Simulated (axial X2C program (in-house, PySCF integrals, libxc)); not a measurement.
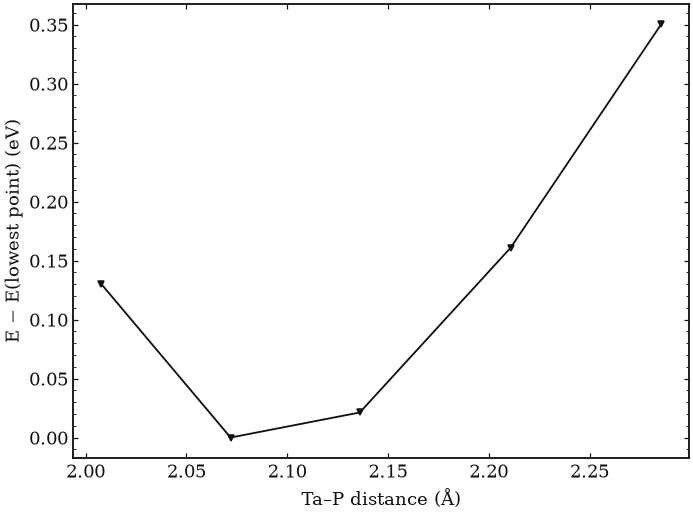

**Figure 1.** Energy at 5 bond lengths, for one set of occupations held fixed; the line joins the points. A polynomial of degree 3 through 5 points gives rₑ = 2.091 Å, ωₑ = 573.3 cm⁻¹ and Bₑ = 0.1458 cm⁻¹. The minimum lies 3.02 eV below Ta⁺ + P, each computed as one determinant at the same level.

# Relativistic diatomic calculation for TaP⁺

TaP⁺, single determinant with M_S = 1/2 and |Λ| = 0. Computed at this level: r2SCAN0, spin-free X2C-1e, Ta dyall-cv3z, P dyall-v3z (cores contracted) (axial X2C program (in-house, PySCF integrals, libxc)).

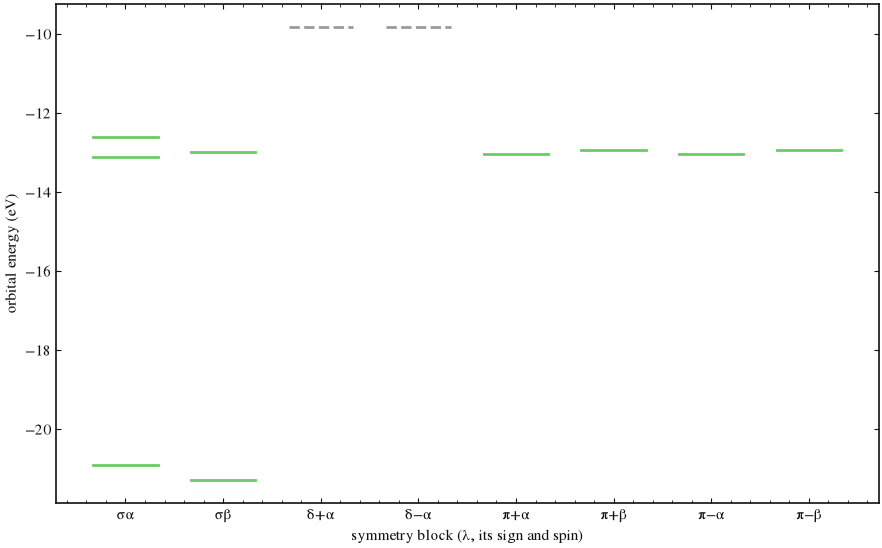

**Figure 2.** Orbital energies near the frontier at 2.14 Å, filled (solid) and empty (dashed); a label such as π−α means λ = −1 and α spin. The highest filled orbital (σα; 50 % Ta s, 41 % Ta d) lies at −12.63 eV, the lowest empty one (δ−α; 99 % Ta d) at −9.83 eV.

Input and output of the run follow.

## The input
```
{"zs": [73, 15], "q": 1, "bas": ["dyall-cv3z", "dyall-v3z"], "levels": ["PBE0", "HF", "r2SCAN0"], "cc": true, "r0": 2.28, "thr": -1.0, "nmax": 90, "npts": 10, "nst": 2, "ntry": 6}
```

The line is the task of a batch: nuclear charges, charge, bases, the levels to run, a first guess of the distance and further settings. This report covers r2SCAN0 without spin-orbit coupling. The log is that of the reference distance 2.136 Å.

The run was one of a batch that the task file lists, launched with:
```bash
python <driver script> task.json out
```

## Output
```
spin-free X2C-1e  r2SCAN0
basis functions 231  fitting functions 1197  grid points 5079
iter        total energy     max residual
   1     -15947.181881842     3.15e-01
   2     -15947.185516024     6.37e-03
   3     -15947.185760478     2.44e-02
   4     -15947.185821648     1.82e-02
   5     -15947.185845563     5.58e-03
   6     -15947.185852721     2.01e-03
   7     -15947.185855159     8.66e-04
   8     -15947.185858435     2.46e-03
   9     -15947.185861711     1.37e-03
  10     -15947.185864452     3.80e-04
  11     -15947.185865839     3.14e-04
  12     -15947.185866105     1.81e-04
  13     -15947.185866143     2.61e-05
  14     -15947.185866153     2.51e-05
  15     -15947.185866155     1.74e-05
converged
one-electron -22409.26366233  Coulomb 6534.56786818  exact exchange -84.50810165  xc functional -259.25961360  nuclear repulsion 271.27764324
```

## The points of the curve

```
R (Å)    E (hartree)  dipole (D; origin at the first atom, positive when the second is positive)  highest filled (eV)  lowest empty (eV)
2.008  −15947.181870                                                                       −0.87               −12.61              −9.76
2.072  −15947.186648                                                                       −0.84               −12.63              −9.78
2.136  −15947.185866                                                                       −0.78               −12.63              −9.83
2.211  −15947.180738                                                                       −0.64               −12.59              −9.91
2.285  −15947.173777                                                                       −0.49               −12.52              −9.97
```

## Key numbers

| quantity | value |
| --- | --- |
| outcome | converged |
| bond length rₑ | 2.091 Å |
| ωₑ | 573.3 cm⁻¹ |
| energy at the minimum | −15947.18689 hartree |
| depth below the fragments | 3.02 eV |
| largest ⟨S²⟩ along the curve | 1.42 |
| hardware | 1 thread of Arm Neoverse V1, 24 GiB of memory available, shared host |
| wall time | 17 s |
| peak memory | 0.65 GiB |

## Notes

⟨S²⟩ reaches 1.42 where a pure state of this multiplicity has 0.75, so the determinant is spin-contaminated. To bear in mind: 5 of the 10 points asked for were kept.
